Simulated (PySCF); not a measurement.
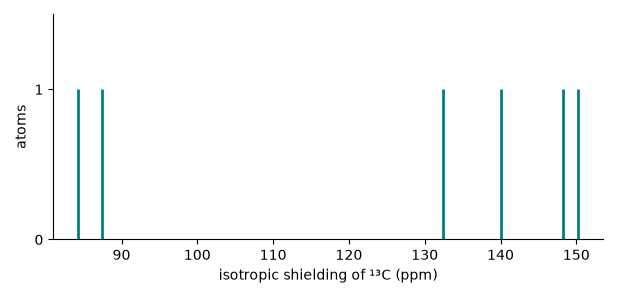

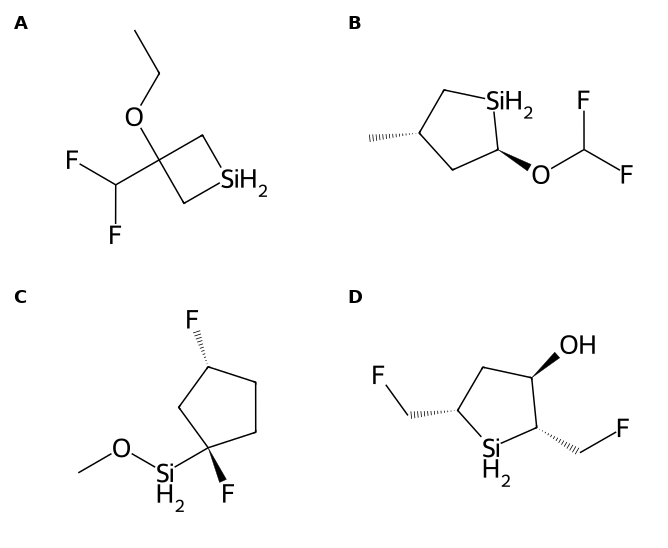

The sticks are computed shieldings of one of the molecules, for one fixed geometry (GFN2-xTB) with near-equal lines merged to their mean. Low shielding means a high chemical shift. Method: GIAO PBE0/pcSseg-1 NMR shielding, non-relativistic, gas phase (PySCF 2.14.0).

### Match the spectrum to a structure.

C, `CO[SiH2][C@@]1(F)CC[C@@H](F)C1`. Its 6 C atoms give lines at 84.3, 87.4, 132.5, 140.1, 148.2, 150.2 ppm.

The geometry is semi-empirical. Around Si such bond lengths and angles can be off by a tenth of an ångström or more and by several degrees, and values that hang on the shape move with them.

Time and hardware: 4 timed runs behind this (PBE0/pcSseg-1 NMR shielding; inputs of 22 atoms) needed 2.2 to 2.6 min of wall time each, on one thread of Intel Xeon at 2.5 GHz. The hosts were shared, so the times are rough.
